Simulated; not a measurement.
**V2CO2 MXene monolayer in a perpendicular field**

What dipole does a perpendicular field induce in the V2CO2 MXene monolayer? A positive field points along +c.

Calculated with an electronic-structure code; plane-wave DFT, PBE-D3(BJ), built-in PAW.

### Step 1. The structure

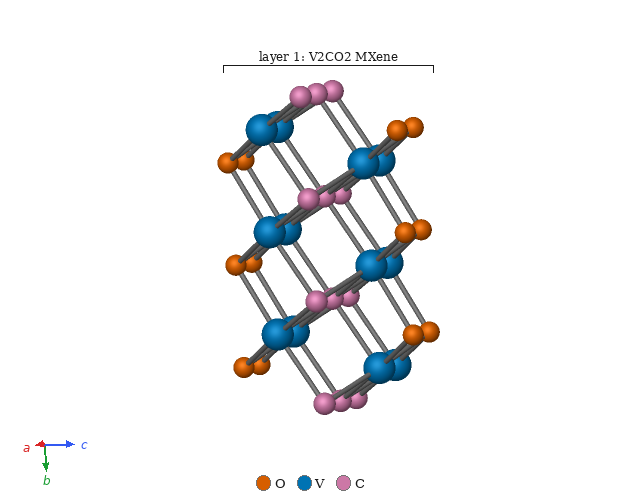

Start, viewed from the side, with the c axis across the page; oxygen orange, vanadium blue, carbon pink. 2×3×1 cells are drawn. Some periodic images of atoms are drawn too.

The cell holds 5 atoms: 2 O, 2 V and 1 C. Its edges and angles: a = 3.012 Å, b = 3.012 Å, c = 39.998 Å, α = 90.0°, β = 90.0°, γ = 120.0°. Vacuum lies along c.

### Step 2. Relaxation

The starting cell is a guess, so the in-plane lattice and the atoms are relaxed first, with the slab cut off from its images along the normal.

input.yaml

```yaml
crystal:
  lattice:
    - [3.012152, 0.0, 0.0]
    - [-1.506076, 2.6086001521, 0.0]
    - [0.0, 0.0, 39.9983650771]
  atoms:
    - { symbol: O, position: [0.3333333333, 0.6666666667, 0.4437681382] }
    - { symbol: V, position: [0.6666666667, 0.3333333333, 0.4702859123], spin: 2.0 }
    - { symbol: C, position: [0.0, 0.0, 0.5] }
    - { symbol: V, position: [0.3333333333, 0.6666666667, 0.5297140877], spin: 2.0 }
    - { symbol: O, position: [0.6666666667, 0.3333333333, 0.5562318618] }
  periodic: [true, true, false]
magnetization:
  spin_polarized: true
kpoints:
  mp_grid: { grid: [12, 12, 1] }
hamiltonian:
  xc: pbe
  dispersion: d3bj
scf:
  occupations: { method: fermi_dirac, width: 0.05 }
  convergence: { dr2_threshold: 1.0e-09 }
relax:
  f_tol: 0.004
  max_steps: 90
  cell: {}
output:
  write_potential: true
  write_density: true
  volumetric_format: npy
```

The run is started by

```bash
dft run input.yaml --threads 2 --pin off --max-ram 3072MiB --backend cpu --events-out ev --progress --plain --runs-dir out
```

Numbers of over 12 decimals in the logs are rounded to 6 here.

Output:

```text
Warning: relax.cell: scf.convergence.dr2_threshold = 1e-9 eV is looser than the 2.37865765782e-10 eV advised for a relaxation that steers and ends on the stress (1e-10 eV for each atom of the cell: 5, times the square of relax.cell.stress_2d_tol = 0.05 N/m over 14.5 Å (the atoms' height at the walk's start and 5 Å past either face), 3.449e-2 GPa, over a crystal's default 0.05). What an SCF threshold leaves in a stress goes as its square root, and in the free energy as the threshold itself, and one threshold admits the most on a small cell: [figures from the program's tests cut] Set scf.convergence.dr2_threshold to 2.37865765782e-10 eV or tighter. [rest of the remark cut]
Engine: dft, x86_64-unknown-linux-gnu
Pseudopotentials: kind: paw
Pseudopotential: O, paw, valence charge 6, recommended cutoff 420 eV (normal), O.paw
Pseudopotential: V, paw, valence charge 13, recommended cutoff 420 eV (normal), V.paw
Pseudopotential: C, paw, valence charge 4, recommended cutoff 420 eV (normal), C.paw
Functional definition: PBE
  parameter kappa = 0.804
  parameter beta = 0.066725
  exchange = pbe_x(kappa = kappa, mu = beta*pi^2/3)
  correlation = pbe_c(beta = beta)
Crystal: 5 atoms, lattice volume = 314.287 Å³
Basis set: ecut = 420 eV, 5953 PW (Γ), exchange–correlation on 48×48×540 points (8 copies of the dense FFT grid, shifted against one another)
Bands: 28, of which v1, the nominal top of the filled ones, is band 21 counted from 1 (20 counted from 0)
Symmetry: 12 space group operations
Space group: P-3m1 (ITA 164), of the structure as read, at distance tolerance 6.8e-5 Å
Magnetic group: BNS 164.85 (UNI 1315), of the structure as read, at distance tolerance 6.8e-5 Å
k-points: 19 of 144
Non-local potential: O, projectors of the file, l = 0: 2, l = 1: 2, l = 2: 1
Non-local potential: V, projectors of the file, l = 0: 3, l = 1: 2, l = 2: 3, l = 3: 1
Non-local potential: C, projectors of the file, l = 0: 2, l = 1: 2, l = 2: 1
PAW form: soft (Blöchl's): semilocal exchange-correlation on the pseudo side does not see the compensation charge
PAW one-centre angular grid: O, 110 points (default); XC on 64 Gauss nodes
PAW one-centre angular grid: V, 590 points (default); XC on 64 Gauss nodes
PAW one-centre angular grid: C, 110 points (default); XC on 64 Gauss nodes
Initial density: superposition of atomic densities (neutral atoms: chi_scale 0, normalization atom)
Starting moments: Σ|m| = 4 μB on 2 of 5 sites
Initial wavefunctions: pseudopotential atomic-orbital guess
Functional: x = pbe(κ = 0.804, μ = 0.219515), c = pbe(β = 0.066725)
SCF iter   1: F=—  HF=-7219.207747 eV  |F-HF|=—  |Δ(HF+E_count)|=         —  Δρ=5.84e-2 (↑5.84e-2 ↓3.60e-2)  dr2=2.73e1  dr2_m=1.45e0  M=1.864 μB ∫|m|=2.252 μB  β_m=0.30  ethr=3.10e-3  ⟨swp⟩=15.1  Hψ=7806  notcnv=0
Mixer restart at iter 1: flushing history
preconditioner: auto → LDOS  [metal: Δε(μ)=0.010 eV  Ē_g=9.829 eV  σ=0.050 eV  W_gap=0.05  n_scr=24 (ndim 8)  ℏωp=10.7 eV  f_vac=0.803  D(μ)=2.61/eV (n_scr^D=14)]
spin=Collinear: LDOS preconditioning applied to the charge; magnetization (m = ρ↑ − ρ↓) channel mixes plain (no charge-response kernel on spin).
SCF iter   2: F=—  HF=-7214.542440 eV  |F-HF|=—  |Δ(HF+E_count)|=    4.67e0  Δρ=3.09e-2 (↑3.09e-2 ↓1.80e-2)  dr2=6.79e0  dr2_m=5.78e-1  M=1.835 μB ∫|m|=2.324 μB  β_m=0.45  ethr=3.10e-3  ⟨swp⟩=4.8  Hψ=3168  notcnv=0  defer=25
SCF iter   3: F=—  HF=-7213.162998 eV  |F-HF|=—  |Δ(HF+E_count)|=    1.38e0  Δρ=7.65e-3 (↑6.77e-3 ↓7.65e-3)  dr2=8.44e-2  dr2_m=9.73e-2  M=1.610 μB ∫|m|=2.175 μB  β_m=0.68  ethr=3.10e-3  ⟨swp⟩=4.3  Hψ=3095  notcnv=0  defer=25
SCF iter   4: F=—  HF=-7213.946109 eV  |F-HF|=—  |Δ(HF+E_count)|=         —  Δρ=2.14e-2 (↑2.14e-2 ↓1.61e-2)  dr2=1.01e-1  dr2_m=1.00e0  M=0.133 μB ∫|m|=0.480 μB  β_m=1.00  ethr=2.01e-4  ⟨swp⟩=3.8  Hψ=3015  notcnv=0  defer=20  κ⁻¹=1.5e-3(r=2)
SCF iter   5: F=—  HF=-7213.634370 eV  |F-HF|=—  |Δ(HF+E_count)|=   3.12e-1  Δρ=4.17e-3 (↑4.17e-3 ↓1.85e-3)  dr2=7.69e-2  dr2_m=1.41e-2  M=0.055 μB ∫|m|=0.191 μB  β_m=0.68  ethr=1.19e-4  ⟨swp⟩=3.8  Hψ=2823  notcnv=0  defer=16
SCF iter   6: F=—  HF=-7213.652868 eV  |F-HF|=—  |Δ(HF+E_count)|=   1.85e-2  Δρ=1.48e-3 (↑1.48e-3 ↓1.28e-3)  dr2=4.06e-3  dr2_m=5.12e-3  M=0.032 μB ∫|m|=0.117 μB  β_m=0.84  ethr=1.19e-4  ⟨swp⟩=4.2  Hψ=2611  notcnv=0  defer=1
SCF iter   7: F=—  HF=-7213.655466 eV  |F-HF|=—  |Δ(HF+E_count)|=   2.60e-3  Δρ=5.83e-4 (↑5.83e-4 ↓5.65e-4)  dr2=3.15e-3  dr2_m=6.59e-4  M=0.012 μB ∫|m|=0.042 μB  β_m=0.90  ethr=9.67e-6  ⟨swp⟩=3.7  Hψ=2498  notcnv=0
SCF iter   8: F=—  HF=-7213.655372 eV  |F-HF|=—  |Δ(HF+E_count)|=   9.40e-5  Δρ=3.79e-4 (↑3.70e-4 ↓3.79e-4)  dr2=2.49e-3  dr2_m=2.15e-5  M=0.002 μB ∫|m|=0.009 μB  β_m=0.75  ethr=7.50e-6  ⟨swp⟩=3.1  Hψ=2174  notcnv=0
SCF iter   9: F=—  HF=-7213.655364 eV  |F-HF|=—  |Δ(HF+E_count)|=   8.23e-6  Δρ=6.56e-5 (↑6.56e-5 ↓4.95e-5)  dr2=1.79e-5  dr2_m=4.55e-6  M=0.000 μB ∫|m|=0.003 μB  β_m=0.76  ethr=5.93e-6  ⟨swp⟩=3.0  Hψ=1806  notcnv=0
SCF iter  10: F=—  HF=-7213.655354 eV  |F-HF|=—  |Δ(HF+E_count)|=   1.04e-5  Δρ=5.68e-5 (↑2.71e-5 ↓5.68e-5)  dr2=1.43e-5  dr2_m=2.19e-6  M=0.001 μB ∫|m|=0.003 μB  β_m=0.76  ethr=4.27e-8  ⟨swp⟩=3.5  Hψ=2553  notcnv=0
SCF iter  11: F=—  HF=-7213.655352 eV  |F-HF|=—  |Δ(HF+E_count)|=   1.99e-6  Δρ=1.21e-5 (↑1.21e-5 ↓7.48e-6)  dr2=1.68e-6  dr2_m=1.33e-7  M=0.000 μB ∫|m|=0.001 μB  β_m=0.74  ethr=3.40e-8  ⟨swp⟩=3.3  Hψ=2190  notcnv=0
SCF iter  12: F=—  HF=-7213.655352 eV  |F-HF|=—  |Δ(HF+E_count)|=   4.61e-7  Δρ=4.36e-6 (↑3.99e-6 ↓4.36e-6)  dr2=2.04e-7  dr2_m=2.44e-8  M=0.000 μB ∫|m|=0.000 μB  β_m=0.74  ethr=4.00e-9  ⟨swp⟩=2.9  Hψ=1876  notcnv=0
SCF iter  13: F=—  HF=-7213.655352 eV  |F-HF|=—  |Δ(HF+E_count)|=   7.13e-8  Δρ=1.33e-6 (↑1.33e-6 ↓1.16e-6)  dr2=1.54e-8  dr2_m=9.62e-10  M=0.000 μB ∫|m|=0.000 μB  β_m=0.82  ethr=4.86e-10  ⟨swp⟩=3.3  Hψ=2015  notcnv=0
SCF iter  14: F=—  HF=-7213.655352 eV  |F-HF|=—  |Δ(HF+E_count)|=   3.95e-8  Δρ=2.84e-7 (↑2.84e-7 ↓2.57e-7)  dr2=3.18e-10  dr2_m=7.75e-11  M=0.000 μB ∫|m|=0.000 μB  β_m=0.75  ethr=3.67e-11  ⟨swp⟩=3.4  Hψ=2389  notcnv=0
SCF iter  15: F=-7213.655352 eV  HF=-7213.655352 eV  |F-HF|=2.65e-10  |Δ(HF+E_count)|=  6.12e-10  Δρ=8.65e-8 (↑8.65e-8 ↓5.97e-8)  dr2=9.75e-12  dr2_m=1.24e-11  M=0.000 μB ∫|m|=0.000 μB  ethr=1.00e-12  ⟨swp⟩=7.6  Hψ=7888  notcnv=0
[...]
relax step   6: F+E_penalty+E_count = -7214.15672378 eV  Δ(F+E_penalty+E_count) = +1.083e-2 eV  max|allowed force component| = 2.685e-3 eV/Å  Δτ_max = 0.0000 Å  P = -0.297 N/m  Ω = 287.048 Å³  fix = [c, alpha, beta]  reactions: c -0.000 N/m  stress off target by 2.97e-1 N/m on what of the cell is left free  SCF on the basis re-selected at this cell (its energy is not comparable with the rows above)  (7 SCF iters)
[...]
relax step   7: F+E_penalty+E_count = -7214.15710123 eV  Δ(F+E_penalty+E_count) = -3.774e-4 eV  max|allowed force component| = 9.302e-3 eV/Å  Δτ_max = 0.0012 Å  P = -0.045 N/m  Ω = 286.658 Å³  energy of the carried Pulay correction = +2.714e-4 eV  fix = [c, alpha, beta]  reactions: c -0.000 N/m  (8 SCF iters, accepted)
[...]
relax step   8: F+E_penalty+E_count = -7214.15715911 eV  Δ(F+E_penalty+E_count) = -5.788e-5 eV  max|allowed force component| = 6.935e-5 eV/Å  Δτ_max = 0.0005 Å  P = -0.001 N/m  Ω = 286.585 Å³  energy of the carried Pulay correction = +3.228e-4 eV  fix = [c, alpha, beta]  reactions: c -0.000 N/m  (7 SCF iters, accepted)
iter 1 solved again at ethr=4.84e-8 eV; its pass at ethr=3.10e-3 eV (dr2=2.03e-5 eV) is discarded
SCF iter   1: F=—  HF=-7214.156782 eV  |F-HF|=—  |Δ(HF+E_count)|=         —  Δρ=3.02e-6 (↑3.02e-6 ↓3.00e-6)  dr2=2.21e-8  dr2_m=1.75e-11  M=0.000 μB ∫|m|=0.000 μB  β_m=0.65  ethr=4.84e-8  ⟨swp⟩=7.2  Hψ=13476  notcnv=0
preconditioner: auto → Resta (q_TF=auto, 1.981 Å⁻¹)  ε∞=2.7  [insulator: Δε(μ)=0.128 eV  Ē_g=8.578 eV  σ=0.050 eV  W_gap=0.50  n_scr=24 (ndim 8)  ℏωp=11.2 eV  f_vac=0.817  D(μ)=1.77/eV (n_scr^D=12)  ε∞_Penn≈2.7  vacuum switching on, ρ_ref=5.3e-3 e/Å³]
spin=Collinear: Resta preconditioning applied to the charge; magnetization (m = ρ↑ − ρ↓) channel mixes plain (no charge-response kernel on spin).
SCF iter   2: F=—  HF=-7214.156809 eV  |F-HF|=—  |Δ(HF+E_count)|=   2.73e-5  Δρ=1.19e-6 (↑1.16e-6 ↓1.19e-6)  dr2=5.02e-9  dr2_m=6.89e-12  M=0.000 μB ∫|m|=0.000 μB  β_m=0.55  ethr=5.27e-11  ⟨swp⟩=4.7  Hψ=3238  notcnv=0
SCF iter   3: F=—  HF=-7214.156809 eV  |F-HF|=—  |Δ(HF+E_count)|=   6.85e-9  Δρ=5.99e-7 (↑5.99e-7 ↓5.96e-7)  dr2=1.89e-9  dr2_m=3.25e-12  M=0.000 μB ∫|m|=0.000 μB  β_m=0.56  ethr=1.20e-11  ⟨swp⟩=3.3  Hψ=2116  notcnv=0
SCF iter   4: F=—  HF=-7214.156809 eV  |F-HF|=—  |Δ(HF+E_count)|=   2.29e-9  Δρ=2.40e-7 (↑2.26e-7 ↓2.40e-7)  dr2=1.03e-9  dr2_m=1.25e-12  M=0.000 μB ∫|m|=0.000 μB  β_m=0.54  ethr=4.51e-12  ⟨swp⟩=3.1  Hψ=2102  notcnv=0
SCF iter   5: F=—  HF=-7214.156809 eV  |F-HF|=—  |Δ(HF+E_count)|=  3.55e-10  Δρ=1.68e-7 (↑1.49e-7 ↓1.68e-7)  dr2=4.49e-10  dr2_m=5.20e-13  M=0.000 μB ∫|m|=0.000 μB  β_m=0.58  ethr=2.45e-12  ⟨swp⟩=2.2  Hψ=1257  notcnv=0
SCF iter   6: F=-7214.156809 eV  HF=-7214.156809 eV  |F-HF|=4.16e-10  |Δ(HF+E_count)|=  6.34e-10  Δρ=2.03e-7 (↑1.90e-7 ↓2.03e-7)  dr2=6.78e-10  dr2_m=1.24e-13  M=0.000 μB ∫|m|=0.000 μB  ethr=1.07e-12  ⟨swp⟩=11.2  Hψ=8255  notcnv=0
the starting moments were not kept: the SCF closed with an absolute magnetisation of 8.7e-7 μB, where they sum to 4 μB in size (2 sites). That is at most 0.1 of that sum. Measured as dr2_m measures the in/out step, that magnetisation stands 1.8e-13 eV from none, at or under the dr2_threshold of 1.0e-9 eV: it is no larger than a step whose dr2_m would equal this threshold.
SCF 9 converged in 6 iterations: F = -7214.156809 eV  dr2 = 6.78e-10
relax step   9: F+E_penalty+E_count = -7214.15680887 eV  Δ(F+E_penalty+E_count) = +3.502e-4 eV  max|allowed force component| = 1.219e-4 eV/Å  Δτ_max = 0.0000 Å  P = -0.007 N/m  Ω = 286.585 Å³  fix = [c, alpha, beta]  reactions: c -0.000 N/m  stress off target by 6.97e-3 N/m on what of the cell is left free  SCF on the basis re-selected at this cell (its energy is not comparable with the rows above)  (6 SCF iters)
basis re-selected at this cell: Δ(F+E_penalty+E_count) = +3.502e-4 eV, ΔP = -0.006 N/m vs the last step (what re-selecting the basis moved, of the pressure what is left beyond the Pulay correction that the steps carried, after the strain that the cell walked since its last selection, with what the two solves' SCF thresholds leave and, on support functions, any second-order correction that the steps lacked; it is no m [...]
WARN: The output density's exchange-correlation potential varies sharply where the density is thin. Do not read a vacuum level from v_tot or v_xc, or from such a field of the output density. On a cell that repeats whose density bears no net charge and no dipole along the vacuum's axis use v_es (v_loc + v_h of the components); under efield.dipole_correction with no amplitude use v_es + v_field, which holds any externa [...]
SCF converged after 6 iterations
Magnetization: 0.0000 μB (21.0000 up, 21.0000 down)
Absolute magnetization: 0.0000 μB (∫|ρ↑−ρ↓|, with the PAW one-centre terms)
Spin contamination: 0.0000 ħ² per cell (⟨S²⟩ above its minimum at these occupations)
Per-site moments (μB) at R_I (Å): [(-5.7608854999527296e-8, 0.804634), (2.3211383688831106e-7, 0.804634), (-1.2071698637420567e-7, 0.841485), (2.321138370069529e-7, 0.804634), (-5.7608854968445435e-8, 0.804634)]
Free energy (F): -7214.156809 eV
Harris-Foulkes:  -7214.156809 eV  (|F-HF|=4.16e-10)
Internal energy: -7214.142563 eV  (E = F + TS)
E sigma→0 (E₀):  -7214.149686 eV
Entropy (-TS):   -0.014246 eV (-2.849 meV/atom)
Fermi energy:    -6.598002 eV
--- Per-component energies (eV) ---
  E_band       = -1189.115054
  E_kinetic    = 1113.991015
  E_local      = -185206.347313  (includes V_loc(G=0)·N_el)
  E_nonlocal   = 23.424629
  E_hartree    = 91963.162819
  E_xc         = -458.776003
  E_vxc        = -581.674781  (∫ρ·V_xc dr)
  E_paw        = -2635.197102  (= ΣΔE_a)
  E_vpaw       = -464.835877  (= ΣTr[D̂ρ^β])
  E_aug_tail   = 0.005410  (compensation charges beyond the density's cutoff)
  E_ewald      = 87986.793086
  E_disp       = -1.199103  (pairwise vdW)
  E_smearing   = -0.014246  (= −TS)
  E_closure    = 0.000000  (closes the sum)
  Σ components = -7214.156809   (vs F -7214.156809, Δ=0.00e0)
--- Forces (eV/Å), atoms counted from 1 ---
  atom   1  O      0.00000000     0.00000000     0.00000372
  atom   2  V     -0.00000000    -0.00000000    -0.00012185
  atom   3  C      0.00000000     0.00000000     0.00000000
  atom   4  V      0.00000000     0.00000000     0.00012185
  atom   5  O      0.00000000    -0.00000000    -0.00000372
  max |Σ_I F_I| component: 3.70e-17 eV/Å
--- 2D stress c σ (N/m, compression-positive) ---
       -0.006970       0.000000      -0.000000
        0.000000      -0.006970       0.000000
       -0.000000       0.000000      -0.000000
  P = ½ c Tr σ = -0.0070 N/m
--- Band table (eV; the first three rows and the last of 38) ---
  k-point 0 ↑: bands = [... 17 lower, -8.1738, -7.4598, -7.4598, -7.3283, -7.3283, -6.2819, -6.2439, -6.2439, ... 3 higher]
  k-point 1 ↑: bands = [... 17 lower, -8.4010, -8.1446, -8.0426, -7.0195, -6.7316, -6.2382, -6.1430, -5.9849, ... 3 higher]
  k-point 2 ↑: bands = [... 17 lower, -9.6524, -8.7635, -8.1524, -7.1423, -6.5034, -5.9971, -5.6699, -5.5785, ... 3 higher]
  k-point 18 ↓: bands = [... 17 lower, -10.7693, -10.1381, -10.1381, -6.3503, -6.0905, -6.0905, -5.0038, -5.0038, ... 3 higher]
  the weakly bound empty levels are not read free of the cell's end (no_gap_told)
--- Relaxed structure (7 steps of the walk, 7 accepted, 2 SCFs on fresh bases) ---
  F+E_penalty+E_count = -7214.15680887 eV   max|allowed force component| = 1.219e-4 eV/Å   (the final SCF, on the basis selected at the relaxed cell)
  cell:  # Å, volume = 286.5846 Å³
    - [2.876338, 0.0, 0]
    - [-1.438169, 2.490982, 0]
    - [0, 0, 39.9983650771]
  atoms:
    - { symbol: O, position: [0.333333, 0.666667, 0.444796] }
    - { symbol: V, position: [0.666667, 0.333333, 0.470380] }
    - { symbol: C, position: [0, 0, 0.5] }
    - { symbol: V, position: [0.333333, 0.666667, 0.529620] }
    - { symbol: O, position: [0.666667, 0.333333, 0.555204] }
```

It took 62 s on 2 threads of Intel Xeon Platinum 8559C (Emerald Rapids), shared host; peak memory 0.82 GiB.

Step by step:

```csv
step,energy less that of the first step (eV),largest force component (eV/Å),volume (Å³)
1,0.0000,1.4027,314.29
2,-0.4471,0.7420,293.37
3,-0.5013,0.3229,286.48
4,-0.5123,0.0284,286.64
5,-0.5122,0.0032,287.05
6*,-0.5014,0.0027,287.05
7,-0.5017,0.0093,286.66
8,-0.5018,0.0001,286.58
9*,-0.5015,0.0001,286.58
```

Relaxation steps marked * repeat the geometry before them on a plane-wave basis chosen anew for their cell, so energy and pressure can jump there.

Forces are held to the 12 operations that the run works with; a distortion that breaks them can't arise in this run.

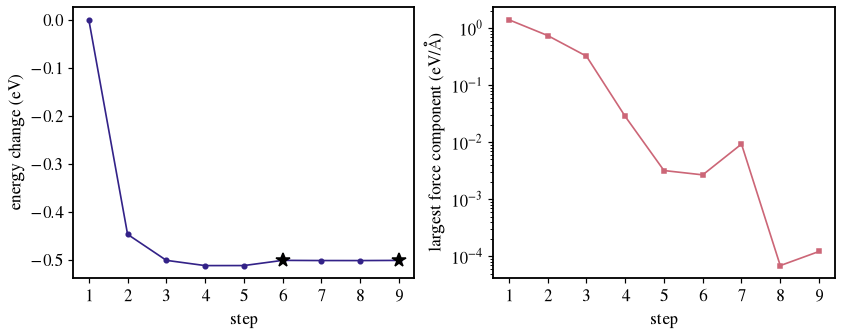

Energy and largest force along the relaxation. Stars mark steps on a basis chosen anew.

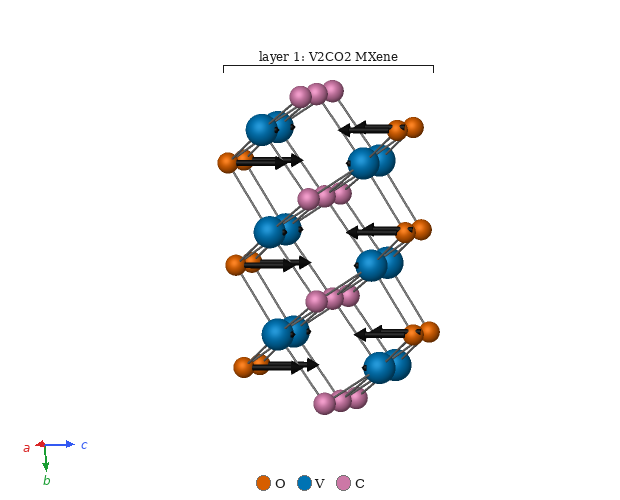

Displacements in the relaxation, exaggerated, measured against the changing cell; the longest in the cell stands for 0.04 Å. 2×3×1 cells are drawn. Some periodic images of atoms are drawn too.

```csv
cell as run,before,after,change
a (Å),3.012,2.876,-4.5 %
b (Å),3.012,2.876,-4.5 %
```

The atoms that moved most (Å, along periodic axes as changes of fractional coordinates times the final cell, across vacuum about the mean position):

```csv
atom,dx,dy,dz,length
O1,0.000,0.000,0.041,0.041
O5,0.000,0.000,-0.041,0.041
```

Final coordinates:

```xyz
5
Lattice="2.8763 0.0000 0.0000 -1.4382 2.4910 0.0000 0.0000 0.0000 39.9984" Properties=species:S:1:pos:R:3
O     0.0000    1.6607   17.7911
V     1.4382    0.8303   18.8144
C     0.0000    0.0000   19.9992
V     0.0000    1.6607   21.1840
O     1.4382    0.8303   22.2073
```

Numbers from this step:

- energy at zero smearing: -7214.1497 eV

The lattice constant a goes from 3.012 to 2.876 Å.

[end of part 1 of 2]

[Logs are printed without paths, hosts, clocks, repeated set-up lines and the standing remarks that a program may print on its own settings, such as how far it seeks lower states.]

[Hosts, paths, dates, database ids (printed as entryN), source tags and the programs' standing remarks are cut or masked in the printed files.]

[Maps of the electrostatic potential energy from the program leave out the sawtooth potential of an applied field or a dipole correction, so their vacuum need not be flat; planar profiles and work functions include it.]
